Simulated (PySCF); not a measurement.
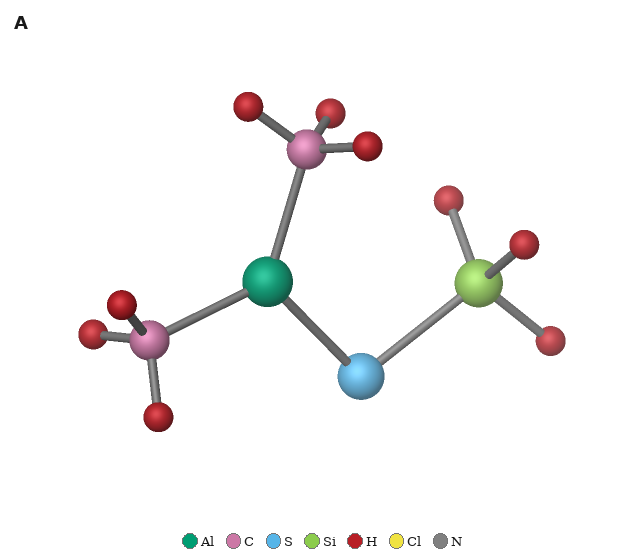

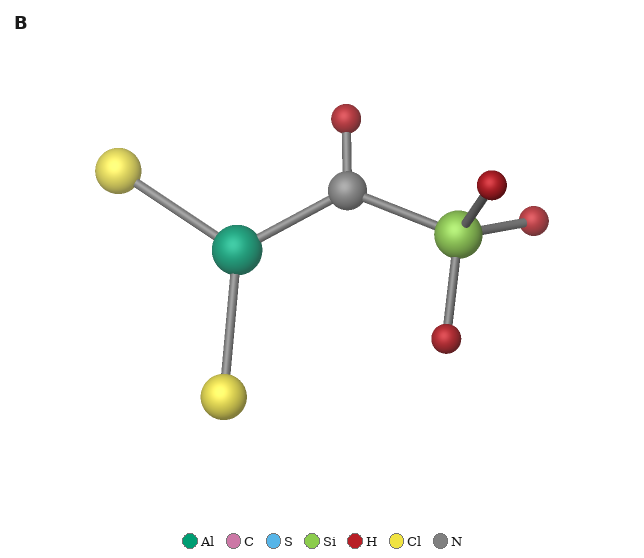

Two related species, optimised with PBE0-D3(BJ)/def2-SVP; properties computed with PySCF 2.14.0. Both: charge 0, singlet.

### Identify both.

A is (Me)2Al-S-SiH3, B is (Cl)2Al-NH-SiH3.

Compare them. With B3LYP/pcSseg-1 (pcSseg-2 on Al): dipole moment (D), HOMO–LUMO gap (eV), HOMO energy (Kohn–Sham orbital) (eV), shielding of Si (ppm). With PBE0/pcSseg-1 (pcSseg-2 on Al): Hirshfeld charge of Si (e), IAO charge of Si (e). With CAM-B3LYP/def2-SVPD: lowest vertical singlet excitation (eV), mean static polarisability (bohr³). With PBE0-D3(BJ)/def2-SVP: mean Si–H length (Å).

| quantity | A | B |
| --- | --- | --- |
| dipole moment (D) | 1.88 | 1.88 |
| HOMO–LUMO gap (eV) | 6.30 | 6.73 |
| HOMO energy (Kohn–Sham orbital) (eV) | −7.21 | −7.86 |
| shielding of Si (ppm) | 393.5 | 393.9 |
| Hirshfeld charge of Si (e) | 0.28 | 0.35 |
| IAO charge of Si (e) | 0.53 | 0.74 |
| lowest vertical singlet excitation (eV) | 5.96 | 6.00 |
| mean static polarisability (bohr³) | 100.1 | 83.8 |
| mean Si–H length (Å) | 1.494 | 1.494 |

Each is one conformer, and no frequency run is at hand to confirm it as a minimum.

Cost: 7 timed runs behind this (inputs of 9 to 14 atoms) took 27 s to 6.1 min of wall time each (median 63 s), on one thread of Intel Xeon at 2.5 GHz. Among them: B3LYP/pcSseg-1 Al:pcSseg-2 NMR shielding (2 runs), 27 to 43 s each; TDDFT CAM-B3LYP/def2-SVPD (2 runs), 63 s to 6.1 min each. The times give a sense of scale, and aren't a controlled comparison. The hosts were shared, so the times are rough.
